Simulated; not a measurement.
# Interface layers in Zr/WSe2/Zr, part 2 of 6

The clean Zr/WSe2/Zr junction against two with a changed interface. Both electrodes are Zr hcp(0001); the barrier is WSe2 3R layers (two layers in the relaxed core). In the first transport cell, after relaxation, the nearest pair of electrode and barrier is Zr–Se at 2.79 Å, along the normal, at the lower face and Zr–Se at 2.79 Å, along the normal, at the upper one. Added layers are forced onto the same net, whatever their own spacing. All share a net of side 3.3 Å, which strains the lower electrode by +2.2 % and the barrier by +0.0 %, against typed lattice constants near PBE's. The first steps treat the bulk electrodes alone.

PBE+D3(BJ) DFT, plane waves, PAW files (the session's first sound run).

So far: Set-up; Layer spacing of the electrode.

### 3. Relaxation, 14 atoms

System of this step: Zr/WSe2/Zr. The cell holds 14 atoms: 8 Zr, 4 Se and 2 W. Cell: a = 3.300 Å, b = 3.300 Å, c = 46.935 Å, α = 90.0°, β = 90.0°, γ = 120.0°. Vacuum lies along c.

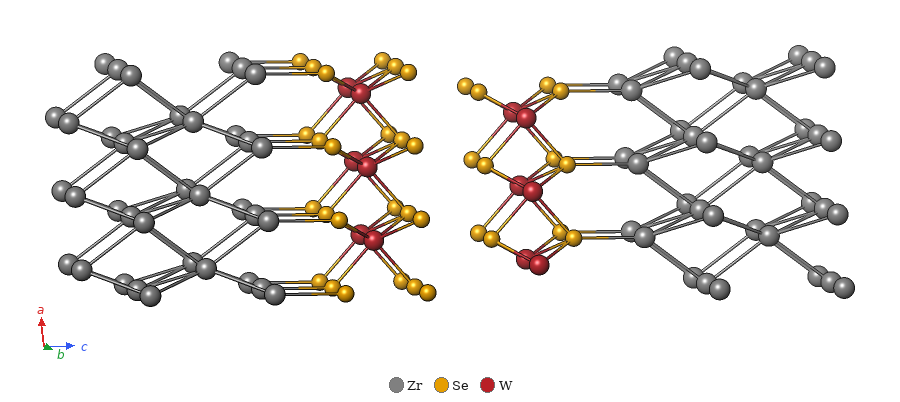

The cell of this step (zirconium grey, selenium orange, tungsten red). Bonds to atoms that aren't drawn are left out. 3×2×1 cells are drawn. Some periodic images of atoms are drawn too.

The starting distances are typed guesses, too rough for a quantity that is exponential in distance. A short slab in vacuum serves: only the barrier and the layers next to it are taken over, and later cells can add or drop layers in the barrier's middle. The dipole correction removes the field that unlike faces would set up across the vacuum. Dispersion is added because the sheets are held by van der Waals forces.

input.yaml reads:

```yaml
crystal:
  lattice:
    - [3.3, 0.0, 0.0]
    - [-1.65, 2.8578838325, 0.0]
    - [0.0, 0.0, 46.9347089783]
  atoms:
    - { symbol: Zr, position: [0.33333333, 0.66666667, 0.1704495495] }
    - { symbol: Zr, position: [0.0, 0.0, 0.2246905341] }
    - { symbol: Zr, position: [0.33333333, 0.66666667, 0.2789315188] }
    - { symbol: Zr, position: [0.0, 0.0, 0.3331725035] }
    - { symbol: Se, position: [0.0, 0.0, 0.3949604651] }
    - { symbol: W, position: [0.66666667, 0.33333333, 0.4307548705] }
    - { symbol: Se, position: [0.0, 0.0, 0.4665492759] }
    - { symbol: Se, position: [0.66666667, 0.33333333, 0.5334507241] }
    - { symbol: W, position: [0.33333333, 0.66666667, 0.5692451295] }
    - { symbol: Se, position: [0.66666667, 0.33333333, 0.6050395349] }
    - { symbol: Zr, position: [0.66666667, 0.33333333, 0.6668274965] }
    - { symbol: Zr, position: [0.0, 0.0, 0.7210684812] }
    - { symbol: Zr, position: [0.66666667, 0.33333333, 0.7753094659] }
    - { symbol: Zr, position: [0.0, 0.0, 0.8295504505] }
kpoints:
  mp_grid: { grid: [8, 8, 1] }
scf:
  occupations: { method: fermi_dirac, width: 0.1 }
  max_iter: 150
hamiltonian:
  xc: pbe
  dispersion: d3bj
efield:
  axis: 3
  dipole_correction: true
relax:
  f_tol: 0.04
  max_steps: 60
output:
  forces: true
```

On the command line:

```
$ dft run input.yaml --threads 4 --pin off --max-ram 12288MiB --backend cpu --events-out ev --progress --plain --runs-dir out
```

Numbers of over 12 decimals in the logs are rounded to 6 here.

Log:

```text
[...]
Crystal: 14 atoms, lattice volume = 442.642 Å³
Basis set: ecut = 420 eV, 8833 PW (Γ), exchange–correlation on 48×48×640 points (8 copies of the dense FFT grid, shifted against one another)
Bands: 113, of which v1, the nominal top of the filled ones, is band 94 counted from 1 (93 counted from 0)
Symmetry: 6 space group operations
[...]
k-points: 10 of 64 (time reversal used)
[...]
SCF iter   1: F=—  HF=-76123.616809 eV  |F-HF|=—  |Δ(HF+E_count)|=         —  Δρ=7.74e-3  dr2=2.34e1  ethr=1.77e-3  p=0.001 e·Å  D=4.75e-4 V/Å  ΔV_dip=-0.02 eV  dr2_dipole=7.25e-1  V_vac-E_F(+/−)=3.82/3.84 eV  ⟨swp⟩=7.1  Hψ=4020  notcnv=0
efield: sawtooth ramp at fractional position 0.9500 (placed from the atoms, in the widest stretch of the axis that holds none; the zero of the levels goes with the place), width 0.1000; the density the first Hamiltonian is built on has a dipole p = 0.001 e·Å; the dipole correction subtracts the counter field D = 4.75e-4 V/Å, which shifts the + side's vacuum level by -0.02 eV against the − side's; the planar-averaged density in the ramp window peaks in size at 1.2e-4 e/Å³
[...]
SCF iter   2: F=—  HF=-76123.591650 eV  |F-HF|=—  |Δ(HF+E_count)|=   2.52e-2  Δρ=5.98e-3  dr2=1.61e0  ethr=1.77e-3  p=-0.000 e·Å  D=-8.21e-5 V/Å  ΔV_dip=0.00 eV  dr2_dipole=1.61e-4  V_vac-E_F(+/−)=4.11/4.11 eV  ⟨swp⟩=2.9  Hψ=1742  notcnv=0
[...]
SCF iter   7: F=-76123.443076 eV  HF=-76123.443086 eV  |F-HF|=1.07e-5  |Δ(HF+E_count)|=   1.62e-5  Δρ=3.45e-5  dr2=1.76e-5  ethr=2.13e-8  p=-0.000 e·Å  D=-3.93e-6 V/Å  ΔV_dip=0.00 eV  dr2_dipole=1.19e-8  V_vac-E_F(+/−)=4.13/4.13 eV  ⟨swp⟩=3.7  Hψ=4375  notcnv=0
WARN: efield: at this solve's end the planar-averaged density reaches 4.86e-5 e/Å³ inside the ramp window [0.9287, 0.0713] (bound 1e-5 e/Å³); the window's nearer edge stands 4.65 Å from this solve's nearest atom along the axis. Its work functions, free energy, forces, stress, dipole, levels and responses can be off, and this figure does not tell by how much. A short vacuum, a low `basis.ecutwfc` or `basis.ecutrho_ratio` and negative occupations (`scf.occupations.method`) can put density there. See the manual's quickstart, § The vacuum guard
SCF 1 converged in 7 iterations: F = -76123.443076 eV  dr2 = 1.76e-5
[...]
relax step   1: F+E_penalty+E_count = -76123.44307570 eV  Δ(F+E_penalty+E_count) = +0.000e0 eV  max|allowed force component| = 6.285e-1 eV/Å  Δτ_max = 0.0000 Å  (7 SCF iters, dr2 threshold 4.00e-5 eV, accepted)
[...]
SCF iter   1: F=—  HF=-76123.808677 eV  |F-HF|=—  |Δ(HF+E_count)|=         —  Δρ=8.31e-3  dr2=2.23e0  ethr=1.34e-3  p=-0.000 e·Å  D=-3.92e-6 V/Å  ΔV_dip=0.00 eV  dr2_dipole=2.86e-6  V_vac-E_F(+/−)=4.17/4.17 eV  ⟨swp⟩=1.0  Hψ=3675  notcnv=0
efield: sawtooth ramp at fractional position 0.9500 (handed on by an earlier solve), width 0.1000; the density the first Hamiltonian is built on has a dipole p = -0.000 e·Å; the dipole correction subtracts the counter field D = -3.92e-6 V/Å, which shifts the + side's vacuum level by +0.00 eV against the − side's; the planar-averaged density in the ramp window peaks in size at 2.2e-5 e/Å³
[...]
SCF iter   2: F=—  HF=-76123.655322 eV  |F-HF|=—  |Δ(HF+E_count)|=   1.53e-1  Δρ=4.89e-3  dr2=7.40e-1  ethr=1.19e-3  p=0.000 e·Å  D=4.24e-6 V/Å  ΔV_dip=-0.00 eV  dr2_dipole=3.58e-6  V_vac-E_F(+/−)=3.85/3.85 eV  ⟨swp⟩=2.7  Hψ=1779  notcnv=0
[...]
SCF iter   7: F=-76123.599158 eV  HF=-76123.599170 eV  |F-HF|=1.17e-5  |Δ(HF+E_count)|=   1.03e-5  Δρ=3.61e-5  dr2=2.29e-5  ethr=1.31e-8  p=0.000 e·Å  D=2.59e-6 V/Å  ΔV_dip=-0.00 eV  dr2_dipole=1.39e-9  V_vac-E_F(+/−)=4.05/4.05 eV  ⟨swp⟩=5.1  Hψ=3801  notcnv=0
[...]
SCF 2 converged in 7 iterations: F = -76123.599158 eV  dr2 = 2.29e-5
relax step   2: F+E_penalty+E_count = -76123.59915843 eV  Δ(F+E_penalty+E_count) = -1.561e-1 eV  max|allowed force component| = 4.445e-1 eV/Å  Δτ_max = 0.1945 Å  (7 SCF iters, dr2 threshold 2.47e-5 eV, accepted)
SCF iter   1: F=—  HF=-76123.874147 eV  |F-HF|=—  |Δ(HF+E_count)|=         —  Δρ=1.04e-2  dr2=2.19e1  ethr=3.10e-3  p=0.000 e·Å  D=2.59e-6 V/Å  ΔV_dip=-0.00 eV  dr2_dipole=2.88e-6  V_vac-E_F(+/−)=4.05/4.05 eV  ⟨swp⟩=4.8  Hψ=2470  notcnv=0
[...]
SCF iter   8: F=-76123.649577 eV  HF=-76123.649578 eV  |F-HF|=6.80e-7  |Δ(HF+E_count)|=   3.41e-6  Δρ=1.42e-5  dr2=2.36e-6  ethr=6.57e-9  p=0.000 e·Å  D=2.00e-6 V/Å  ΔV_dip=-0.00 eV  dr2_dipole=3.13e-10  V_vac-E_F(+/−)=4.09/4.09 eV  ⟨swp⟩=4.2  Hψ=3327  notcnv=0
[...]
SCF 3 converged in 8 iterations: F = -76123.649577 eV  dr2 = 2.36e-6
relax step   3: F+E_penalty+E_count = -76123.64957687 eV  Δ(F+E_penalty+E_count) = -5.042e-2 eV  max|allowed force component| = 7.630e-2 eV/Å  Δτ_max = 0.1946 Å  (8 SCF iters, dr2 threshold 1.23e-5 eV, accepted)
[...]
relax step   4: F+E_penalty+E_count = -76123.65380492 eV  Δ(F+E_penalty+E_count) = -4.228e-3 eV  max|allowed force component| = 9.303e-2 eV/Å  Δτ_max = 0.1127 Å  (10 SCF iters, accepted)
SCF iter   1: F=—  HF=-76123.656741 eV  |F-HF|=—  |Δ(HF+E_count)|=         —  Δρ=1.14e-3  dr2=3.27e-2  ethr=8.00e-4  p=0.000 e·Å  D=3.36e-6 V/Å  ΔV_dip=-0.00 eV  dr2_dipole=2.16e-7  V_vac-E_F(+/−)=4.10/4.10 eV  ⟨swp⟩=2.0  Hψ=1842  notcnv=0
[...]
SCF iter   8: F=-76123.656052 eV  HF=-76123.656052 eV  |F-HF|=1.01e-8  |Δ(HF+E_count)|=   7.84e-9  Δρ=1.37e-6  dr2=2.22e-8  ethr=5.32e-11  p=0.000 e·Å  D=3.49e-6 V/Å  ΔV_dip=-0.00 eV  dr2_dipole=4.46e-13  V_vac-E_F(+/−)=4.09/4.09 eV  ⟨swp⟩=4.8  Hψ=3522  notcnv=0
[...]
SCF 5 converged in 8 iterations: F = -76123.656052 eV  dr2 = 2.22e-8
relax step   5: F+E_penalty+E_count = -76123.65605190 eV  Δ(F+E_penalty+E_count) = -2.247e-3 eV  max|allowed force component| = 7.285e-3 eV/Å  Δτ_max = 0.0249 Å  (8 SCF iters, accepted)
SCF converged after 8 iterations
Free energy (F): -76123.656052 eV
[...]
Internal energy: -76123.238395 eV  (E = F + TS)
E sigma→0 (E₀):  -76123.447223 eV
Entropy (-TS):   -0.417657 eV (-29.833 meV/atom)
Fermi energy:    8.488047 eV
Dipole field:    D = 0.000004 V/Å  (p = 0.000010 e·Å, saw-weighted, corrected)
Work function:   Φ+ = 4.0940 eV   Φ− = 4.0941 eV
Levels:          The Fermi level and band energies are counted from a zero that moves with the ramp; work functions are not
Vacuum region:   at the solve's end the planar-averaged density reaches 2.02e-5 e/Å³ inside the ramp window [0.9287, 0.0713] (bound 1e-5 e/Å³)
[...]
--- Forces (eV/Å), atoms counted from 1 ---
  atom   1  Zr     0.00000000     0.00000000     0.00042221
  atom   2  Zr     0.00000000    -0.00000000     0.00031866
  atom   3  Zr     0.00000000     0.00000000    -0.00138475
  atom   4  Zr     0.00000000    -0.00000000    -0.00727686
  atom   5  Se     0.00000000    -0.00000000     0.00031611
  atom   6  W      0.00000000     0.00000000    -0.00251660
  atom   7  Se     0.00000000    -0.00000000    -0.00688914
  atom   8  Se     0.00000000    -0.00000000     0.00494045
  atom   9  W      0.00000000     0.00000000     0.00393160
  atom  10  Se     0.00000000    -0.00000000     0.00009595
  atom  11  Zr     0.00000000    -0.00000000     0.00728449
  atom  12  Zr    -0.00000000     0.00000000     0.00158644
  atom  13  Zr     0.00000000    -0.00000000    -0.00042011
  atom  14  Zr     0.00000000     0.00000000    -0.00041127
  max |Σ_I F_I| component: 2.80e-6 eV/Å
--- Relaxed structure (5 steps of the walk, 5 accepted, 0 SCFs on fresh bases) ---
  F+E_penalty+E_count = -76123.65605190 eV   max|allowed force component| = 7.285e-3 eV/Å
  atoms:
    - { symbol: Zr, position: [0.333333, 0.666667, 0.179383] }
    - { symbol: Zr, position: [1.661558285801453e-17, -2.1147105211260586e-17, 0.229883] }
    - { symbol: Zr, position: [0.333333, 0.666667, 0.284900] }
    - { symbol: Zr, position: [1.661558285801453e-17, -2.114710521126059e-17, 0.336908] }
    - { symbol: Se, position: [1.661558285801453e-17, -2.114710521126059e-17, 0.396277] }
    - { symbol: W, position: [0.666667, 0.333333, 0.432600] }
    - { symbol: Se, position: [1.661558285801453e-17, -2.114710521126059e-17, 0.468233] }
    - { symbol: Se, position: [0.666667, 0.333333, 0.531792] }
    - { symbol: W, position: [0.333333, 0.666667, 0.567400] }
    - { symbol: Se, position: [0.666667, 0.333333, 0.603730] }
    - { symbol: Zr, position: [0.666667, 0.333333, 0.663085] }
    - { symbol: Zr, position: [1.661558285801453e-17, -2.1147105211260586e-17, 0.715092] }
    - { symbol: Zr, position: [0.666667, 0.333333, 0.770109] }
    - { symbol: Zr, position: [1.661558285801453e-17, -2.1147105211260586e-17, 0.820609] }
```

Elapsed: 49 s, on 4 threads of Arm Neoverse V2, shared host; peak memory 1.4 GiB.

Relaxation path:

| step | energy less that of the first step (eV) | largest force component (eV/Å) |
| --- | --- | --- |
| 1 | 0.0000 | 0.6285 |
| 2 | -0.1561 | 0.4445 |
| 3 | -0.2065 | 0.0763 |
| 4 | -0.2107 | 0.0930 |
| 5 | -0.2130 | 0.0073 |

Forces are held to the 6 operations that the run works with; a distortion that breaks them can't arise in this run.

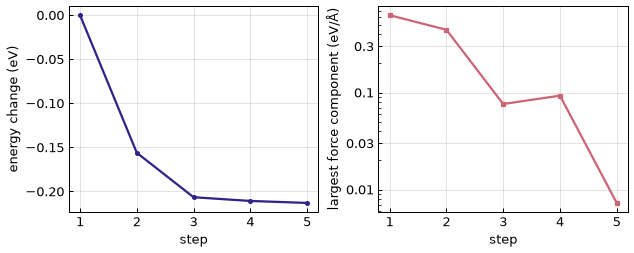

Energy and largest force along the relaxation.

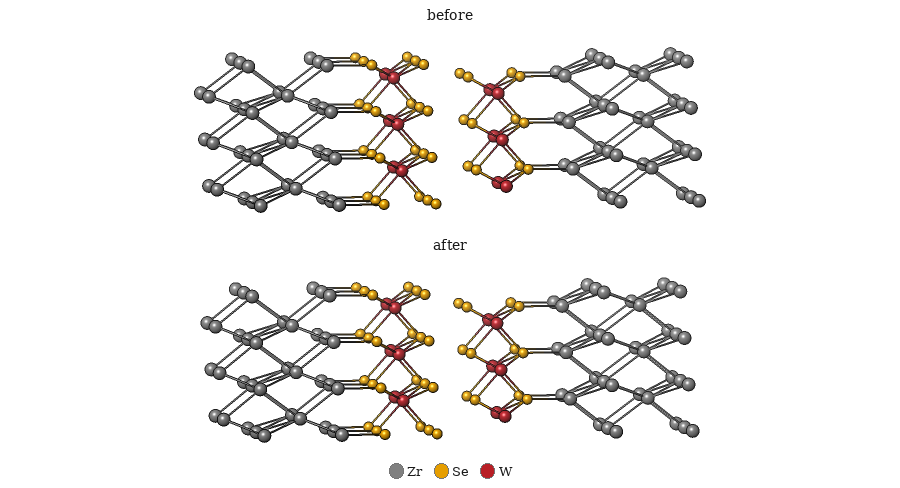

Before and after, at one scale. Bonds to atoms that aren't drawn are left out.

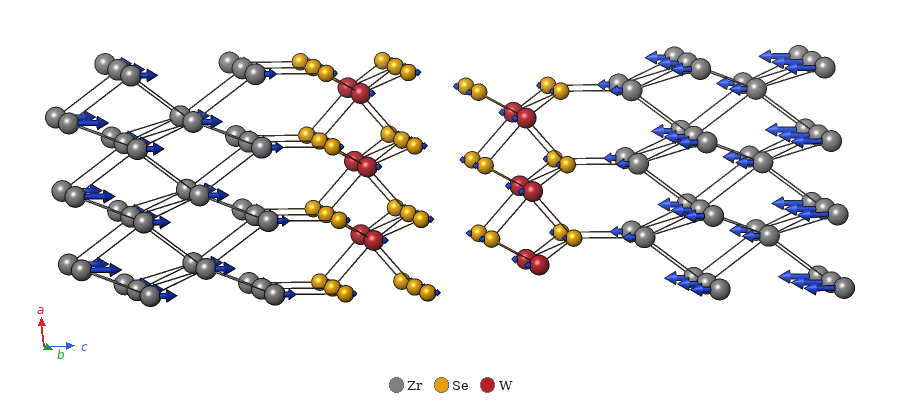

Displacements in the relaxation, exaggerated; the longest in the cell stands for 0.42 Å. Bonds to atoms that aren't drawn are left out. 3×2×1 cells are drawn. Some periodic images of atoms are drawn too.

The atoms that moved most (Å):

| atom | dx | dy | dz | length |
| --- | --- | --- | --- | --- |
| Zr14 | 0.000 | 0.000 | -0.420 | 0.420 |
| Zr1 | 0.000 | 0.000 | 0.419 | 0.419 |
| Zr12 | 0.000 | 0.000 | -0.281 | 0.281 |
| Zr3 | 0.000 | 0.000 | 0.280 | 0.280 |
| Zr13 | 0.000 | 0.000 | -0.244 | 0.244 |
| Zr2 | 0.000 | 0.000 | 0.244 | 0.244 |
| Zr11 | 0.000 | 0.000 | -0.176 | 0.176 |
| Zr4 | 0.000 | 0.000 | 0.175 | 0.175 |

This step gave:

| Property | Result |
| --- | --- |
| free energy | -76123.6561 eV |
| Fermi energy | 8.488 eV |

The largest force component on a free atom ends at 0.0073 eV/Å. At one or more of this run's solves the program warned of density in the dipole ramp over its bound, where dipole, forces and levels can be off.

[end of part 2 of 6]

[Logs are printed without paths, hosts, clocks, repeated set-up lines and the standing remarks that a program may print on its own settings, such as how far it seeks lower states.]

[Hosts, paths, dates, database ids (printed as entryN), source tags and the programs' standing remarks are cut or masked in the printed files.]
